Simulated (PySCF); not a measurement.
# C$_{6}$H$_{9}$NO: excited-state calculation

System: C$_{6}$H$_{9}$NO, SMILES CC=C=CC(=O)NC.
Method: TDDFT B3LYP/6-31G-J, vertical, gas phase, core orbitals frozen in the response (PySCF 2.14.0).

The geometry comes from this level: GFN2-xTB. It belongs to a series of runs on one base structure; here: B3LYP/6-31G-J; 12 states; grid level 3; level_shift 0.2.

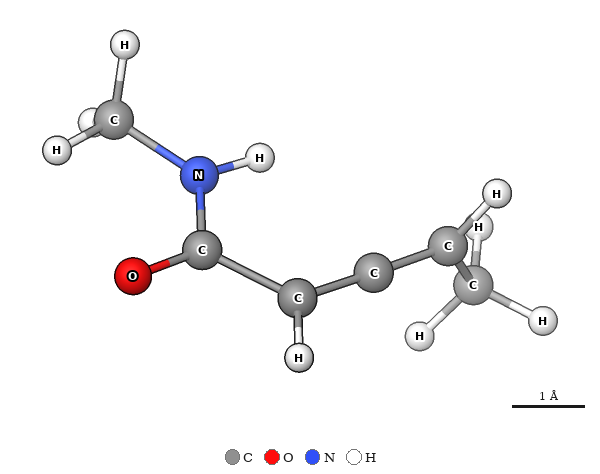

The structure as given in the input (ball-and-stick view, seen at a tilt). Bond lengths as drawn: C–C 1.30 to 1.50 Å, C–H 1.08 to 1.09 Å, C–N 1.35 to 1.44 Å, C–O 1.21 Å and H–N 1.01 Å.

## Input
```
{"job": {"kind": "uv", "xc": "B3LYP", "basis": "6-31G-J", "nstates": 12, "ntriplets": 2, "tda": false, "grid": 3, "scf": {"level_shift": 0.2}}, "charge": 0, "multiplicity": 1}
C     -2.778803     0.354971     1.145854
C     -1.804116     1.145526     0.324705
C     -1.052266     0.642831    -0.605208
C     -0.276844     0.118360    -1.509404
C      1.089738    -0.412807    -1.249070
O      1.778751    -0.889466    -2.128632
N      1.489747    -0.322228     0.041749
C      2.781339    -0.775198     0.489246
H     -2.555619     0.469346     2.206548
H     -3.790308     0.721964     0.974947
H     -2.738593    -0.699299     0.884639
H     -1.765456     2.209077     0.528520
H     -0.590524     0.040509    -2.541353
H      0.863291     0.092645     0.713474
H      3.294750    -1.195578    -0.374630
H      3.369356     0.054664     0.888577
H      2.678560    -1.543287     1.258989
```

The first line tells a small driver script what to run in PySCF; the rest is the geometry in Å.

Run on 1 CPU thread, shared host.

Launch command:
```bash
OMP_NUM_THREADS=1 python <driver script> task.json out
```

## Log
```
final grid: 200968 points
cycle   1  E = -363.7720457732  dE =  1.310e+00  |g| = 9.145e-01  |ddm| = 4.120e+00
cycle   2  E = -363.5651146045  dE =  2.069e-01  |g| = 1.478e+00  |ddm| = 3.321e+00
cycle   3  E = -363.9318779934  dE = -3.668e-01  |g| = 3.583e-01  |ddm| = 1.522e+00
cycle   4  E = -363.9576911553  dE = -2.581e-02  |g| = 8.320e-02  |ddm| = 5.113e-01
cycle   5  E = -363.9595045554  dE = -1.813e-03  |g| = 1.591e-02  |ddm| = 1.438e-01
cycle   6  E = -363.9595737834  dE = -6.923e-05  |g| = 1.079e-02  |ddm| = 2.761e-02
cycle   7  E = -363.9595991433  dE = -2.536e-05  |g| = 3.883e-03  |ddm| = 2.045e-02
cycle   8  E = -363.9596027593  dE = -3.616e-06  |g| = 1.047e-03  |ddm| = 8.823e-03
cycle   9  E = -363.9596032382  dE = -4.789e-07  |g| = 2.332e-04  |ddm| = 2.880e-03
cycle  10  E = -363.9596033070  dE = -6.883e-08  |g| = 1.203e-04  |ddm| = 1.155e-03
cycle  11  E = -363.9596033239  dE = -1.689e-08  |g| = 5.924e-05  |ddm| = 4.663e-04
cycle  12  E = -363.9596033280  dE = -4.065e-09  |g| = 2.606e-05  |ddm| = 2.065e-04
cycle  13  E = -363.9596033288  dE = -8.612e-10  |g| = 1.512e-05  |ddm| = 9.922e-05
level shift removed, Fock matrix diagonalised once more
converged SCF energy = -363.9596033288

Static polarisability (au): isotropic 73.240, principal 43.462 65.030 111.229

Singlet excitations
state   eV       nm        f      main configurations
  1   4.5687    271.4   0.00029   H->L 0.90, H-1->L 0.09
  2   5.3997    229.6   0.04943   H-1->L 0.89, H->L 0.09
  3   5.6413    219.8   0.00052   H-3->L 0.94
  4   5.9292    209.1   0.00001   H-1->L+1 0.77, H->L+1 0.11, H-2->L+1 0.10
  5   6.0799    203.9   0.00031   H->L+1 0.65, H-2->L 0.21, H-1->L+1 0.10
  6   6.3272    196.0   0.00005   H-2->L+1 0.86, H-1->L+1 0.10
  7   6.8376    181.3   0.62598   H-2->L 0.71, H->L+1 0.16
  8   7.7794    159.4   0.00040   H->L+2 0.53, H->L+3 0.32
  9   7.9207    156.5   0.05363   H-1->L+2 0.61, H-3->L+1 0.14, H-1->L+3 0.13
 10   7.9641    155.7   0.39404   H-3->L+1 0.68
 11   8.2221    150.8   0.03006   H->L+2 0.38, H->L+3 0.35, H-1->L+3 0.23
 12   8.6389    143.5   0.02132   H-4->L 0.86

Triplet excitations (Tamm-Dancoff, eV): 4.1960 4.2292
```

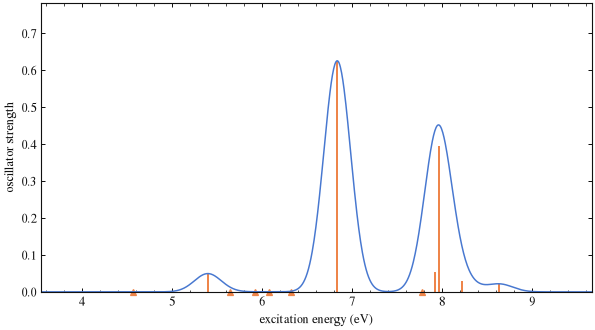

Computed excitations as sticks (degenerate states added up, dark ones marked on the axis), with a Gaussian envelope of 0.35 eV full width at half maximum, scaled to the tallest. Of the 12 states the lowest lies at 4.57 eV (f = 0.000); the strongest line is at 6.84 eV, or 181 nm (f = 0.626).

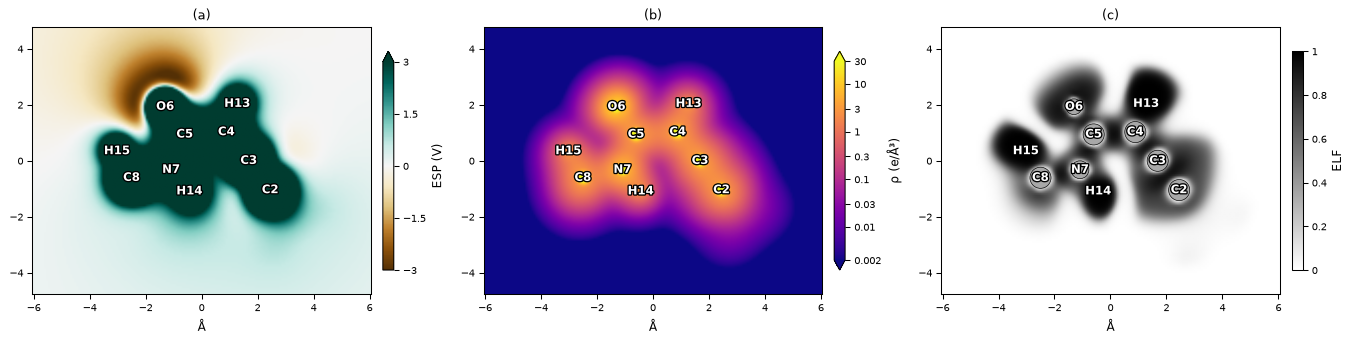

(a) electrostatic potential; (b) total electron density; (c) ELF on the plane of atoms C3, C4 and H13. Grey discs, where drawn, cover atomic cores. Atoms in the plane: C, O, N and H. C–O (1.21 Å): ρ at the midpoint is about 3 e/Å³; the ELF peaks at about 0.85 between the atoms; a multiple bond by its length, whose ELF region spreads away from the axis. C–C (1.30 Å): ρ is about 2.3 e/Å³ halfway; the ELF peaks at about 0.90 between the atoms (a double or triple bond). C–N (1.44 Å): ρ at the midpoint is about 1.8 e/Å³; the ELF peaks at about 0.90 between the atoms, as expected for localised, shared-pair bonding.

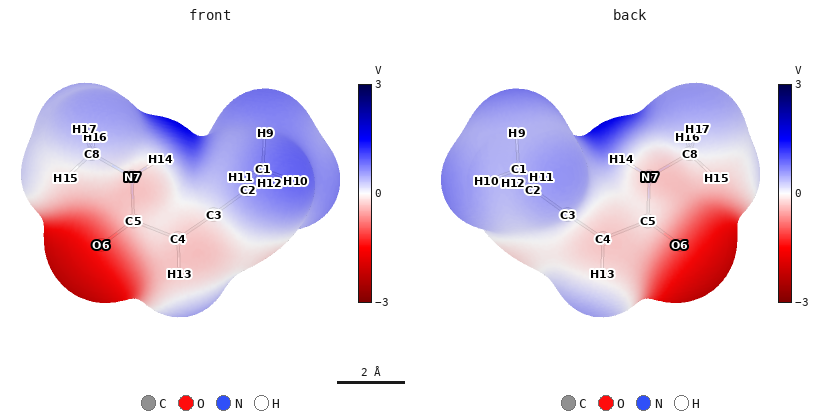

The molecular electrostatic potential painted on the density surface at 0.001 e/bohr³, seen at a tilt and from behind; red is negative and blue positive. A positive charge is drawn to the negative regions and a negative charge to the positive ones. Its dipole moment is 4.77 D.

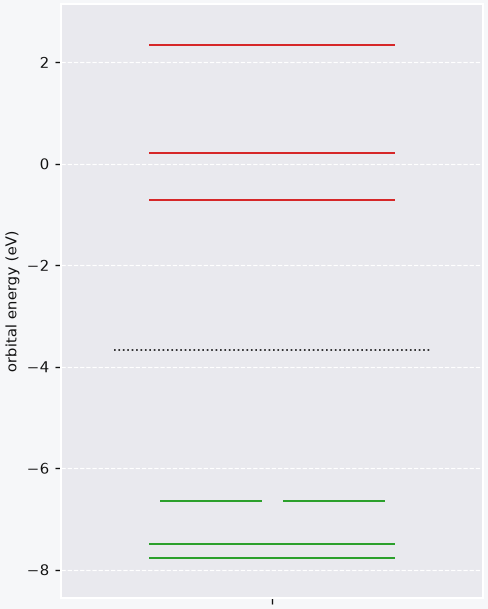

Orbital energies near the frontier; the dotted line parts filled from empty levels, and levels within 0.02 eV of each other stand side by side. Highest filled −6.64 eV, lowest empty −0.73 eV, 5.91 eV apart.

## Key numbers

```csv
quantity,value
outcome,converged
total energy,−363.959603 hartree
HOMO,−6.64 eV
LUMO,−0.73 eV
dipole moment,4.77 D
mean polarisability,73.24 a.u.
lowest singlet excitation,4.57 eV
wall time,39 s
peak memory,0.82 GiB
```

## Remarks

Settings chosen away from the usual ones: B3LYP/6-31G-J; 12 states; grid level 3; level_shift 0.2.

Hardware used: one thread of Arm Neoverse V1. The machine was shared with other jobs.
